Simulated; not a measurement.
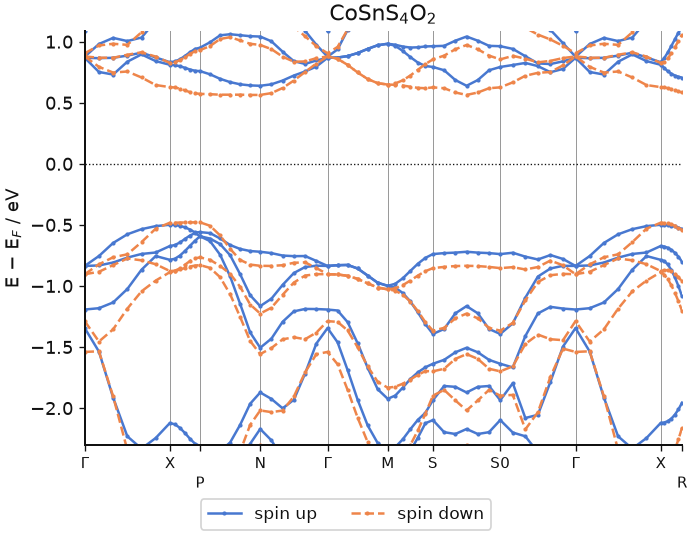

Band structure. Energies are counted from the Fermi level. The path runs straight from each named point to the next. The path has few k points, so lines between them are rough.

**Which Bravais lattice do the labels of the path belong to?**

A body-centred tetragonal lattice: the path Γ–X–P–N–Γ–M–S–S0–Γ–X–R runs through the special points of its Brillouin zone.

Structure: CoSnS$_{4}$O$_{2}$, space group I-42m (No. 121), 8 atoms in the cell, a structure borrowed from another compound; a = 5.35 Å, b = 5.35 Å, c = 6.55 Å, α = 65.90°, β = 65.90°, γ = 90.00°.

Level of theory: DFT with r2SCAN, PAW plane waves, Ueff = 6.45 eV on Co d, spin-polarised, 5×5×5 k mesh, 500 eV cutoff, Gaussian smearing of 0.26 eV.

**What does the band structure say about the gap?**

A semiconductor. The gap along this path is 1.04 eV, from the valence-band top at P to the conduction-band bottom at N; the smallest direct gap, at P, is only slightly larger at 1.05 eV. The top filled level has spin down and the bottom empty one spin down.

Gaps of Fe, Co and Ni magnets come out somewhat low on these PAW datasets. The run kept no symmetry, so the electronic state (orbital or magnetic order) can be less symmetric than the lattice. The structure was built from a prototype or by substitution, so it need not be a known phase. The cell is at 6 GPa in this functional.

The run behind this (8 atoms in its input) took 3.2 min of wall time on one thread (processor not recorded). The program was a development build.
